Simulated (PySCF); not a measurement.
# C4HClF4O: magnetic properties

Aim: compute the magnetic properties of C4HClF4O (`O=C(F)/C(=C/Cl)C(F)(F)F`).

Programs: PySCF 2.14.0, with routines of our own; each step states its level. All values are computed. Atoms count from 0.

### 1 The starting structure

11 atoms, charge 0, multiplicity 1; geometry from: GFN2-xTB.

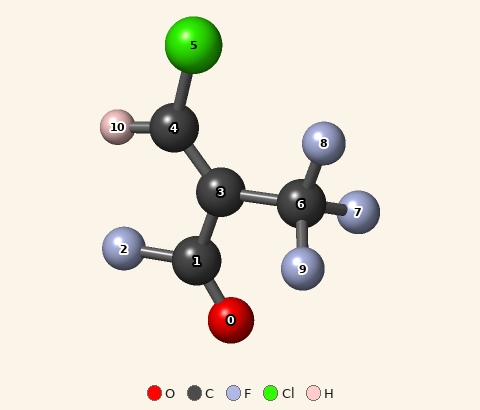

The starting geometry (oxygen red, carbon dark grey, fluorine light blue, chlorine green, hydrogen pink).

### 2 Magnetic properties: GIAO HF/pcSseg-1

Job settings and geometry (Å):

```
{"job": {"kind": "mag", "xc": "HF", "basis": "pcSseg-1", "isotopologues": 0}, "charge": 0, "multiplicity": 1}
O      1.240365    -1.893991     0.694141
C      1.238093    -0.730823     0.509751
F      2.361500    -0.001621     0.760986
C      0.145039     0.128329     0.020470
C      0.310919     1.456049    -0.120040
Cl    -0.832972     2.564608    -0.652430
C     -1.120886    -0.651379    -0.271920
F     -1.592103    -1.242568     0.832486
F     -2.115267     0.098360    -0.753326
F     -0.902495    -1.613952    -1.174470
H      1.273233     1.889659     0.128389
```

With the program's defaults for keys left out, this is: GIAO HF/pcSseg-1 magnetisability, rotational g tensor and spin-rotation constants, non-relativistic, gas phase.

Started as:

```
OMP_NUM_THREADS=1 python excited_run.py task.json out
```

The driver reads the jobs from task.json and runs them one after another.

Log:

```text
final grid: 119576 points
cycle   1  E = -1083.6579228093  dE =  2.507e+00  |g| = 1.332e+00  |ddm| = 3.325e+00
cycle   2  E = -1083.8769285878  dE = -2.190e-01  |g| = 9.732e-01  |ddm| = 1.561e+00
cycle   3  E = -1084.0383161954  dE = -1.614e-01  |g| = 1.196e-01  |ddm| = 7.691e-01
cycle   4  E = -1084.0423522137  dE = -4.036e-03  |g| = 5.383e-02  |ddm| = 1.357e-01
cycle   5  E = -1084.0432410180  dE = -8.888e-04  |g| = 1.569e-02  |ddm| = 6.956e-02
cycle   6  E = -1084.0433617056  dE = -1.207e-04  |g| = 6.892e-03  |ddm| = 2.321e-02
cycle   7  E = -1084.0433962760  dE = -3.457e-05  |g| = 2.196e-03  |ddm| = 1.701e-02
cycle   8  E = -1084.0433999064  dE = -3.630e-06  |g| = 1.027e-03  |ddm| = 5.086e-03
cycle   9  E = -1084.0434004379  dE = -5.315e-07  |g| = 2.782e-04  |ddm| = 2.121e-03
cycle  10  E = -1084.0434004949  dE = -5.695e-08  |g| = 9.891e-05  |ddm| = 6.399e-04
cycle  11  E = -1084.0434005007  dE = -5.769e-09  |g| = 2.791e-05  |ddm| = 2.249e-04
cycle  12  E = -1084.0434005011  dE = -4.629e-10  |g| = 9.750e-06  |ddm| = 6.280e-05
converged SCF energy = -1084.0434005011

Magnetisability tensor (1e-30 J/T^2)
    -1193.57       48.95       65.55
       48.95    -1216.05      -14.48
       65.55      -14.48    -1393.38
isotropic -1267.67   principal values   -1416.99  -1239.48  -1146.54
isotropic susceptibility -76.341 1e-6 cm^3/mol

Inertial axes            a          b          c
rot. const./GHz      1.3791     1.0117     0.6498
chi total           -74.641    -69.048    -85.333
chi diamagnetic    -862.995  -1147.250  -1725.249
chi paramagnetic    788.354   1078.202   1639.916
quadrupole/D A       -7.268      2.916      4.351
g nuclear            0.4888     0.4908     0.4914
g electronic        -0.5108    -0.5125    -0.5006
g total             -0.0220    -0.0216    -0.0092

Spin-rotation constants (kHz, H = +C I.J)
atom  isotope        aa         bb         cc
  2    19F        3.548      0.797      0.734
  5   35Cl        0.252      0.354      0.094
  7    19F        1.461      1.294      0.591
  8    19F        1.167      1.304      0.575
  9    19F        1.435      1.292      0.594
 10     1H       -0.135      0.100     -0.072
  0    17O*      -0.751     -0.643     -0.049
  1    13C*       0.356      0.498      0.169
  3    13C*       0.503      0.368      0.096
  4    13C*       0.648      0.464      0.090
  6    13C*       0.363      0.276      0.173
* in the singly substituted isotopologue
```

Run time: 26 s. Hardware: 1 thread of Arm Neoverse V1, shared host; peak memory 0.81 GiB.

From this job:

```tsv
quantity	value
magnetisability	-1268·10⁻³⁰ J/T²
molar susceptibility	-76.3·10⁻⁶ cm³/mol
rotational g (a, b, c)	-0.0220, -0.0216, -0.0092
```

### 3 Magnetic properties: GIAO wB97X-D/6-31G

Settings changed since step 2:

```diff
@@ -1,2 +1,2 @@
-{"job": {"kind": "mag", "xc": "HF", "basis": "pcSseg-1", "isotopologues": 0}, "charge": 0, "multiplicity": 1}
+{"job": {"kind": "mag", "xc": "wB97X-D", "basis": "6-31G"}, "charge": 0, "multiplicity": 1}
 O      1.240365    -1.893991     0.694141
```

With the program's defaults for keys left out, this is: GIAO wB97X-D/6-31G magnetisability, rotational g tensor and spin-rotation constants, non-relativistic, gas phase.

Log:

```text
coarse grid: 12024 points
cycle   1  E = -1086.9887954782  dE =  2.442e+00  |g| = 1.360e+00  |ddm| = 3.698e+00
cycle   2  E = -1086.6740841959  dE =  3.147e-01  |g| = 2.006e+00  |ddm| = 3.585e+00
cycle   3  E = -1087.4055756997  dE = -7.315e-01  |g| = 2.445e-01  |ddm| = 2.115e+00
cycle   4  E = -1087.4157429368  dE = -1.017e-02  |g| = 8.326e-02  |ddm| = 2.521e-01
cycle   5  E = -1087.4169574547  dE = -1.215e-03  |g| = 1.764e-02  |ddm| = 8.361e-02
cycle   6  E = -1087.4170367210  dE = -7.927e-05  |g| = 6.869e-03  |ddm| = 2.649e-02
cycle   7  E = -1087.4170502377  dE = -1.352e-05  |g| = 2.120e-03  |ddm| = 1.256e-02
cycle   8  E = -1087.4170521199  dE = -1.882e-06  |g| = 4.943e-04  |ddm| = 4.713e-03
final grid: 119576 points
cycle   9  E = -1087.3890984449  dE = -8.997e-05  |g| = 1.344e-02  |ddm| = 4.522e-02
cycle  10  E = -1087.3890932841  dE =  5.161e-06  |g| = 1.520e-02  |ddm| = 2.664e-02
cycle  11  E = -1087.3891308424  dE = -3.756e-05  |g| = 1.148e-03  |ddm| = 1.277e-02
cycle  12  E = -1087.3891310539  dE = -2.115e-07  |g| = 6.129e-04  |ddm| = 1.735e-03
cycle  13  E = -1087.3891311266  dE = -7.274e-08  |g| = 2.122e-04  |ddm| = 7.270e-04
cycle  14  E = -1087.3891311360  dE = -9.338e-09  |g| = 5.429e-05  |ddm| = 2.421e-04
cycle  15  E = -1087.3891311367  dE = -7.244e-10  |g| = 1.192e-05  |ddm| = 6.897e-05
converged SCF energy = -1087.3891311367

Magnetisability tensor (1e-30 J/T^2)
    -1159.65       33.43       69.85
       33.43    -1140.38      -26.99
       69.85      -26.99    -1362.53
isotropic -1220.85   principal values   -1389.42  -1160.27  -1112.87
isotropic susceptibility -73.522 1e-6 cm^3/mol

Inertial axes            a          b          c
rot. const./GHz      1.3791     1.0117     0.6498
chi total           -69.737    -67.155    -83.673
chi diamagnetic    -861.337  -1145.343  -1723.845
chi paramagnetic    791.600   1078.188   1640.172
quadrupole/D A       -7.270      2.490      4.780
g nuclear            0.4888     0.4908     0.4914
g electronic        -0.5129    -0.5125    -0.5007
g total             -0.0241    -0.0216    -0.0093

Spin-rotation constants (kHz, H = +C I.J)
atom  isotope        aa         bb         cc
  2    19F        4.232      1.106      0.826
  5   35Cl        0.339      0.373      0.087
  7    19F        1.683      1.415      0.715
  8    19F        1.336      1.395      0.657
  9    19F        1.657      1.413      0.715
 10     1H       -0.136      0.088     -0.077
  0    17O*      -0.787     -0.603     -0.050
  1    13C*       0.359      0.441      0.159
  3    13C*       0.486      0.344      0.096
  4    13C*       0.585      0.420      0.084
  6    13C*       0.372      0.302      0.176
* in the singly substituted isotopologue
```

It took 33 s on 1 thread of Arm Neoverse V1, shared host; peak memory 0.62 GiB.

In short:

```tsv
quantity	value
magnetisability	-1221·10⁻³⁰ J/T²
molar susceptibility	-73.5·10⁻⁶ cm³/mol
rotational g (a, b, c)	-0.0241, -0.0216, -0.0093
```

### 4 Magnetic properties: GIAO LDA/MINI

Settings changed since step 3:

```diff
@@ -1,2 +1,2 @@
-{"job": {"kind": "mag", "xc": "wB97X-D", "basis": "6-31G"}, "charge": 0, "multiplicity": 1}
+{"job": {"kind": "mag", "xc": "LDA", "basis": "MINI", "scf": {"guess": "1e", "max_cycle": 89}}, "charge": 0, "multiplicity": 1}
 O      1.240365    -1.893991     0.694141
```

Method: GIAO LDA/MINI magnetisability, rotational g tensor and spin-rotation constants, non-relativistic, gas phase.

Log:

```text
final grid: 119576 points
cycle   1  E = -1040.5847725630  dE = -5.796e+00  |g| = 4.074e+00  |ddm| = 2.319e+01
cycle   2  E = -1033.8686290708  dE =  6.716e+00  |g| = 4.989e+00  |ddm| = 2.407e+01
cycle   3  E = -1052.3031862665  dE = -1.843e+01  |g| = 3.564e+00  |ddm| = 1.633e+01
cycle   4  E = -1063.8089108904  dE = -1.151e+01  |g| = 5.394e+00  |ddm| = 1.645e+01
cycle   5  E = -1071.1801242708  dE = -7.371e+00  |g| = 2.653e+00  |ddm| = 7.387e+00
cycle   6  E = -1074.7494735679  dE = -3.569e+00  |g| = 1.072e+00  |ddm| = 7.164e+00
cycle   7  E = -1073.5812451192  dE =  1.168e+00  |g| = 1.841e+00  |ddm| = 4.287e+00
cycle   8  E = -1075.2072160898  dE = -1.626e+00  |g| = 4.616e-01  |ddm| = 3.514e+00
cycle   9  E = -1075.2083904003  dE = -1.174e-03  |g| = 4.952e-01  |ddm| = 1.511e+00
cycle  10  E = -1075.2772982068  dE = -6.891e-02  |g| = 1.756e-01  |ddm| = 9.163e-01
cycle  11  E = -1075.2877169199  dE = -1.042e-02  |g| = 5.984e-02  |ddm| = 3.815e-01
cycle  12  E = -1075.2886256604  dE = -9.087e-04  |g| = 2.913e-02  |ddm| = 1.643e-01
cycle  13  E = -1075.2890175209  dE = -3.919e-04  |g| = 4.096e-03  |ddm| = 7.604e-02
cycle  14  E = -1075.2890236015  dE = -6.081e-06  |g| = 1.499e-03  |ddm| = 1.072e-02
cycle  15  E = -1075.2890243648  dE = -7.633e-07  |g| = 3.358e-04  |ddm| = 2.786e-03
cycle  16  E = -1075.2890243891  dE = -2.428e-08  |g| = 1.864e-04  |ddm| = 8.530e-04
cycle  17  E = -1075.2890244028  dE = -1.367e-08  |g| = 1.609e-05  |ddm| = 3.991e-04
cycle  18  E = -1075.2890244028  dE = -5.548e-11  |g| = 9.406e-06  |ddm| = 4.287e-05
converged SCF energy = -1075.2890244028

Magnetisability tensor (1e-30 J/T^2)
    -1178.59       15.01       57.34
       15.01    -1155.01      -26.25
       57.34      -26.25    -1337.15
isotropic -1223.58   principal values   -1359.98  -1163.08  -1147.69
isotropic susceptibility -73.686 1e-6 cm^3/mol

Inertial axes            a          b          c
rot. const./GHz      1.3791     1.0117     0.6498
chi total           -69.817    -69.340    -81.900
chi diamagnetic    -864.685  -1148.175  -1723.990
chi paramagnetic    794.868   1078.834   1642.090
quadrupole/D A       -5.165      3.719      1.446
g nuclear            0.4888     0.4908     0.4914
g electronic        -0.5150    -0.5128    -0.5013
g total             -0.0262    -0.0220    -0.0099

Spin-rotation constants (kHz, H = +C I.J)
atom  isotope        aa         bb         cc
  2    19F        4.979      2.698      0.275
  5   35Cl        0.554      0.369      0.033
  7    19F        1.139      0.769      0.996
  8    19F        1.907      0.711      0.279
  9    19F        1.195      0.772      0.946
 10     1H       -0.137      0.081     -0.084
  0    17O*      -0.980     -0.615     -0.013
  1    13C*       0.280      0.250      0.094
  3    13C*       0.371      0.274      0.044
  4    13C*       0.464      0.328      0.056
  6    13C*       0.230      0.240      0.104
* in the singly substituted isotopologue
```

It took 12 s on 1 thread of Arm Neoverse V1, shared host; peak memory 0.42 GiB.

A normal end doesn't make this result sound: the basis MINI is minimal.

### 5 The levels compared

```tsv
level	ξ (10⁻³⁰ J/T²)	g(a)	g(b)	gap (eV)	functions	time
GIAO HF/pcSseg-1	-1268	-0.0220	-0.0216	12.75	182	26 s
GIAO wB97X-D/6-31G	-1221	-0.0241	-0.0216	9.79	96	33 s
```

### 6 Outcome

| quantity | value |
| --- | --- |
| magnetisability (step 2, GIAO HF/pcSseg-1) | -1268·10⁻³⁰ J/T² |
| molar susceptibility (step 2, GIAO HF/pcSseg-1) | -76.3·10⁻⁶ cm³/mol |
| rotational g (a, b, c) (step 2, GIAO HF/pcSseg-1) | -0.0220, -0.0216, -0.0092 |
| magnetisability over the levels | -1268 to -1221·10⁻³⁰ J/T² |
| runs | 0 failed, 1 ended on unsound input |

**Reading.** The magnetisability spreads by 3.8 % over 2 levels of like cost. Two levels can agree by chance, so this spread shows no convergence. Vibrational averaging and real surroundings are missing from these values.
